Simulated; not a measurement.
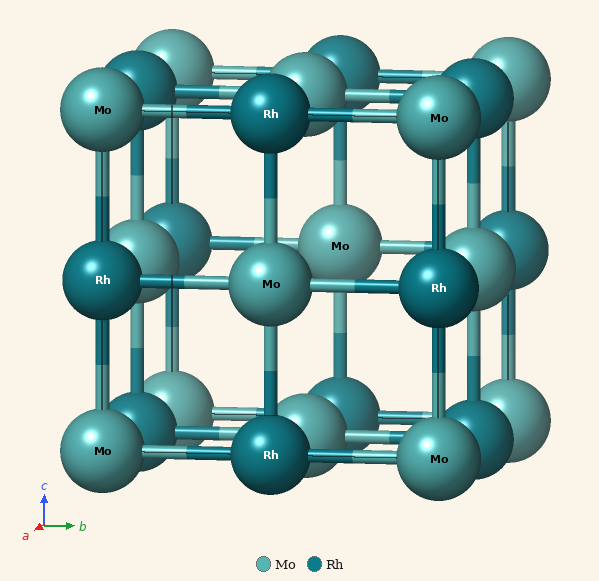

An orthographic ball-and-stick view of the structure, slightly off an axis. The parallelepiped is the conventional unit cell. Cell: a = 5.03 Å, b = 5.03 Å, c = 5.03 Å, α = 90.00°, β = 90.00°, γ = 90.00°.

The structure comes from a random cell made by a generator, so it need not be a real form of the compound. Earlier steps of the study, as a rule a relaxation of our own, may have changed the cell and positions, so they can lie some per cent off the listed ones. A calculation with the program used it as input.

Give a description of the structure.

The stoichiometry is Mo₄Rh₃. Space group: Pm-3m (No. 221). Lattice: primitive cubic. In the cell are 4 Mo, 3 Rh, which makes 1 formula unit. Each Rh has six Mo in an octahedral arrangement at about 2.5 Å. Mo takes two kinds of site: 3c with four Rh in a square planar arrangement at about 2.5 Å; 1a with six Rh in an octahedral arrangement at about 2.5 Å. The bonds build a three-dimensional framework.

Setup: unnamed code, DFT PBE, scalar-relativistic, plane waves, PAW; a cutoff energy of 420 eV, 8×8×8 k-mesh, Gaussian smearing of 0.1 eV, no spin polarisation.

Is the electronic structure metallic or gapped?

A metal: bands cross the Fermi level.

List the Bader charges.

Mo +0.67 to +0.85 e; Rh -0.96 e.

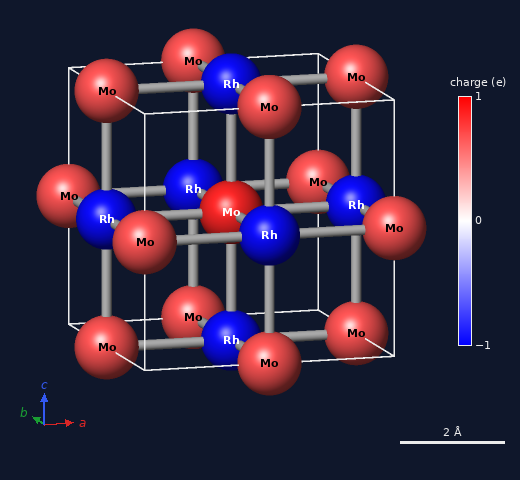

The atoms coloured by those charges. The run's cell of 7 atoms is drawn, so axes and origin can differ from the first picture.

Is this the optimised geometry for these settings?

Yes. All forces vanish to within 0.01 eV/Å. The pressure is 0.0 GPa, close to zero.

The PBE single point behind this (7 atoms in its input) took 98 s of wall time on one thread of Intel Xeon at 2.6 GHz (Ice Lake), with a peak memory of 0.75 GiB. Launch command: `dft run input.yaml --threads 1 --pin off --max-ram 2560MiB --backend cpu --events-out ev --progress --plain --runs-dir out`. The host was shared with other jobs. The program was a development build.
